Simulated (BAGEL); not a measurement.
# singlet SiH2SCl+: a chain of runs

We compute a single-point energy (singlet SiH2SCl+, HF/ANO-RCC-MB), then the energy (doublet SiH2SCl, CASSCF(3,3)/ANO-RCC-MB) of ClH2SSi. 

Program for the calculation: BAGEL 1.2.2.

6 further runs of the same task are left out: 6 set aside as unsound or not needed.

## Step 1: Starting point

The species is SiH2SCl+ (5 atoms), meant as a singlet with charge +1. As SMILES of the parent species, `S[SiH]Cl`. All atoms were displaced at random from a relaxed shape. That shape belongs to the parent species and isn't relaxed for this state.

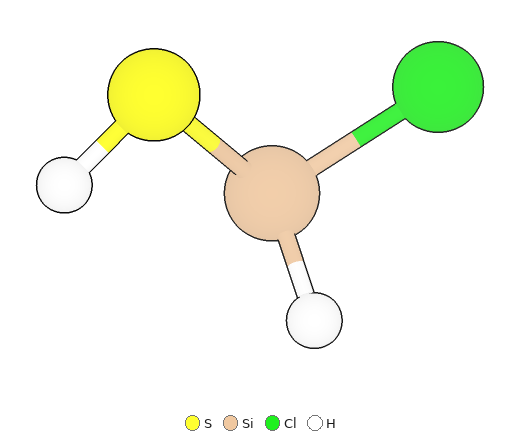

The structure, seen from a chosen angle (sulfur yellow, silicon light orange, chlorine green, hydrogen white).

## Step 2: A single-point energy at HF/ANO-RCC-MB (density fitting with qzvpp-jkfit, Cartesian functions) (run 1)

Contents of job.json:

```json
{ "bagel": [

{
  "title": "molecule",
  "basis": "ano-rcc-mb.json",
  "df_basis": "qzvpp-jkfit",
  "angstrom": false,
  "cartesian": true,
  "geometry": [
    { "atom": "S", "xyz": [    -2.77582626,     0.27796737,    -0.26704098 ] },
    { "atom": "Si", "xyz": [     1.15976461,     0.14161230,    -0.70587885 ] },
    { "atom": "Cl", "xyz": [     2.46287817,     3.41326679,     1.02975145 ] },
    { "atom": "H", "xyz": [    -3.06323849,    -2.01629809,    -1.30030921 ] },
    { "atom": "H", "xyz": [     2.31188149,    -1.98399889,     0.87720331 ] }
  ]
},

{ "title": "hf", "charge": 1 },

{ "title": "print", "file": "orbitals.molden", "orbitals": true }

]}
```

The basis set ANO-RCC-MB is read from a file made from the Basis Set Exchange's data (not shown).

Launch:

```bash
$ BAGEL_NUM_THREADS=1 BAGEL job.json > job.out
```

Standard output:

```text
* using 1 threads per process

  ===============================================================
  ===============================================================

  Cartesian basis functions are used
  *** Geometry ***

  { "atom" : "S", "xyz" : [     -2.775826,      0.277967,     -0.267041 ] },
  { "atom" : "Si", "xyz" : [      1.159765,      0.141612,     -0.705879 ] },
  { "atom" : "Cl", "xyz" : [      2.462878,      3.413267,      1.029751 ] },
  { "atom" : "H", "xyz" : [     -3.063238,     -2.016298,     -1.300309 ] },
  { "atom" : "H", "xyz" : [      2.311881,     -1.983999,      0.877203 ] },

  Number of auxiliary basis functions:      505

  Since a DF basis is specified, we compute 2- and 3-index integrals:
    o Being stored without compression. Storage requirement is 0.003 GB

  Number of basis functions:       29
  Number of electrons      :       49

    * METHOD: MOLECULE                             0.14

  *** RHF ***

  === Nuclear Repulsion ===
   183.0590914184

      * DIIS with orbital gradients will be used.

  === RHF iteration (ano-rcc-mb.json) ===
      0      -1142.86609237          0.08778631           0.02
      1      -1144.63242159          0.04357480           0.02
      2      -1145.64572688          0.01699621           0.02
      3      -1145.79774639          0.00558467           0.02
      4      -1145.81784049          0.00165193           0.02
      5      -1145.82065930          0.00080030           0.02
      6      -1145.82149834          0.00022677           0.02
      7      -1145.82159498          0.00009062           0.02
      8      -1145.82161086          0.00002679           0.02
      9      -1145.82161200          0.00000609           0.02
     10      -1145.82161205          0.00000165           0.02
     11      -1145.82161205          0.00000035           0.02
     12      -1145.82161205          0.00000015           0.02
     13      -1145.82161205          0.00000006           0.02
     14      -1145.82161205          0.00000002           0.02
     15      -1145.82161205          0.00000001           0.02
    * SCF iteration converged.

    * Permanent dipole moment:
           (   -0.252916,     1.964357,     1.127096) a.u.

    * METHOD: HF                                   0.28

    * METHOD: PRINT                                0.00

  ===============================================================
```

It took 0.7 s on 1 thread of Intel Xeon 6975P-C (Granite Rapids), shared host; peak memory 0.14 GiB.

## Step 3: Doublet neutral SiH2SCl: a single-point energy at CASSCF(3,3)/ANO-RCC-MB (density fitting with qzvpp-jkfit, Cartesian functions, 2 states averaged) (run 2)

Contents of input.json:

```json
{ "bagel": [

{
  "title": "molecule",
  "basis": "ano-rcc-mb.json",
  "df_basis": "qzvpp-jkfit",
  "cartesian": "true",
  "geometry": [
    { "atom": "S", "xyz": [    -2.77582626,     0.27796737,    -0.26704098 ] },
    { "atom": "Si", "xyz": [     1.15976461,     0.14161230,    -0.70587885 ] },
    { "atom": "Cl", "xyz": [     2.46287817,     3.41326679,     1.02975145 ] },
    { "atom": "H", "xyz": [    -3.06323849,    -2.01629809,    -1.30030921 ] },
    { "atom": "H", "xyz": [     2.31188149,    -1.98399889,     0.87720331 ] }
  ]
},

{
  "title": "hf",
  "charge": 1
},

{
  "title": "casscf",
  "nstate": 2,
  "nact": 3,
  "nclosed": 23,
  "nspin": 1,
  "active": [17, 25, 28],
  "maxiter": 200,
  "natocc": "true"
},

{
  "title": "print",
  "file": "orbitals.molden",
  "orbitals": "true"
}

]}
```

The basis set ANO-RCC-MB is read from a file made from the Basis Set Exchange's data (not shown).

Launch:

```bash
$ BAGEL_NUM_THREADS=1 BAGEL input.json > input.out
```

Standard output:

```text
* using 1 threads per process

  ===============================================================
  ===============================================================

  Cartesian basis functions are used
  *** Geometry ***

  { "atom" : "S", "xyz" : [     -2.775826,      0.277967,     -0.267041 ] },
  { "atom" : "Si", "xyz" : [      1.159765,      0.141612,     -0.705879 ] },
  { "atom" : "Cl", "xyz" : [      2.462878,      3.413267,      1.029751 ] },
  { "atom" : "H", "xyz" : [     -3.063238,     -2.016298,     -1.300309 ] },
  { "atom" : "H", "xyz" : [      2.311881,     -1.983999,      0.877203 ] },

  Number of auxiliary basis functions:      505

  Since a DF basis is specified, we compute 2- and 3-index integrals:
    o Being stored without compression. Storage requirement is 0.003 GB

  Number of basis functions:       29
  Number of electrons      :       49

    * METHOD: MOLECULE                             0.15

  *** RHF ***

  === Nuclear Repulsion ===
   183.0590914184

      * DIIS with orbital gradients will be used.

  === RHF iteration (ano-rcc-mb.json) ===
      0      -1142.86609237          0.08778631           0.02
      1      -1144.63242159          0.04357480           0.02
      2      -1145.64572688          0.01699621           0.02
      3      -1145.79774639          0.00558467           0.02
      4      -1145.81784049          0.00165193           0.02
      5      -1145.82065930          0.00080030           0.02
      6      -1145.82149834          0.00022677           0.02
      7      -1145.82159498          0.00009062           0.02
      8      -1145.82161086          0.00002679           0.02
      9      -1145.82161200          0.00000609           0.02
     10      -1145.82161205          0.00000165           0.02
     11      -1145.82161205          0.00000035           0.02
     12      -1145.82161205          0.00000015           0.02
     13      -1145.82161205          0.00000006           0.02
     14      -1145.82161205          0.00000002           0.02
     15      -1145.82161205          0.00000001           0.02
    * SCF iteration converged.

    * Permanent dipole moment:
           (   -0.252916,     1.964357,     1.127096) a.u.

    * METHOD: HF                                   0.27

  ---------------------------
      CASSCF calculation
  ---------------------------

    ==== Active orbitals : =====
         Orbital 17
         Orbital 25
         Orbital 28
    ============================

    * nstate   :      2
    * nclosed  :     23
    * nact     :      3
    * nvirt    :      3
  === CASSCF iteration (ano-rcc-mb.json) ===

    * Using the second-order algorithm

      0  0     -1146.15956433     1.67e-02      0.01
      0  1     -1145.77978830     0.00e+00      0.01

      1  0     -1146.17000989     7.54e-04      0.10
      1  1     -1145.78541847     0.00e+00      0.10

      2  0     -1146.17441360     1.38e-02      0.07
      2  1     -1145.79484898     0.00e+00      0.07

      3  0     -1146.17148177     1.12e-02      0.08
      3  1     -1146.00273996     0.00e+00      0.08

      4  0     -1146.16814441     1.03e-03      0.07
      4  1     -1146.02682795     0.00e+00      0.07

      5  0     -1146.17249790     1.37e-03      0.07
      5  1     -1146.03365821     0.00e+00      0.07

      6  0     -1146.17349395     2.17e-04      0.07
      6  1     -1146.03392124     0.00e+00      0.07

      7  0     -1146.17372536     2.19e-05      0.07
      7  1     -1146.03371103     0.00e+00      0.07

      8  0     -1146.17375270     9.60e-06      0.07
      8  1     -1146.03368455     0.00e+00      0.07

      9  0     -1146.17375689     3.83e-06      0.07
      9  1     -1146.03368044     0.00e+00      0.07

     10  0     -1146.17375775     1.36e-06      0.07
     10  1     -1146.03367960     0.00e+00      0.07

     11  0     -1146.17375796     4.63e-07      0.07
     11  1     -1146.03367938     0.00e+00      0.07

     12  0     -1146.17375803     1.56e-07      0.07
     12  1     -1146.03367932     0.00e+00      0.07

     13  0     -1146.17375805     5.19e-08      0.07
     13  1     -1146.03367929     0.00e+00      0.07

     14  0     -1146.17375805     1.87e-08      0.06
     14  1     -1146.03367929     0.00e+00      0.06

     15  0     -1146.17375806     6.15e-09      0.07
     15  1     -1146.03367928     0.00e+00      0.07

    * Second-order optimization converged. *

     guess   0:   closed 1..                  open .1.
     guess   1:   closed .1.                  open 1..

  === FCI iteration ===

      0  0     -1146.16639767     1.73e-02      0.00
      0  1     -1146.02305109     1.89e-02      0.00

      1  0     -1146.17373727     1.32e-03      0.00
      1  1     -1146.03315603     3.29e-03      0.00

      2  0     -1146.17375782     1.26e-04      0.00
      2  1     -1146.03366104     7.72e-04      0.00

      3  0 *   -1146.17375806     1.38e-15      0.00
      3  1 *   -1146.03367928     1.36e-15      0.00

     * ci vector, state   0, <S^2> = 0.7500
       2a.     0.9887114832
       2.a     0.1202816686
       baa    -0.0554283023

     * ci vector, state   1, <S^2> = 0.7500
       a2.    -0.9745462996
       2.a     0.1627243326
       a.2     0.0870945498
       .2a    -0.0716902413
       aab     0.0715467914
       aba     0.0599459899

    * METHOD: CASSCF                               1.14

    * METHOD: PRINT                                0.00

  ===============================================================
```

Wall time 1.9 s (1 thread of Intel Xeon 6975P-C (Granite Rapids), shared host); peak memory 0.14 GiB.

## Step 4: Outcome

```
                                                                  quantity           value
                                        run 1, HF/ANO-RCC-MB: total energy  -1145.82161 Eh
                                         run 1, HF/ANO-RCC-MB: HOMO energy       -18.34 eV
                                         run 1, HF/ANO-RCC-MB: LUMO energy        -9.18 eV
                                       run 1, HF/ANO-RCC-MB: HOMO–LUMO gap         9.16 eV
                  doublet neutral SiH2SCl: energy of the lowest of 2 roots  -1146.17376 Eh
doublet neutral SiH2SCl: lowest excitation energy within this active space         3.81 eV
```

What this shows: The basis (run 1, HF/ANO-RCC-MB) was made for a relativistic Hamiltonian, but the run is non-relativistic. The orbitals (doublet neutral SiH2SCl) are averaged over several states, so each root lies above its own optimum (it can stand above Hartree-Fock), and forces and dipoles share that bias. Excitation energies in a minimal basis are rough. The basis (doublet neutral SiH2SCl) was made for a relativistic Hamiltonian, but the run is non-relativistic.
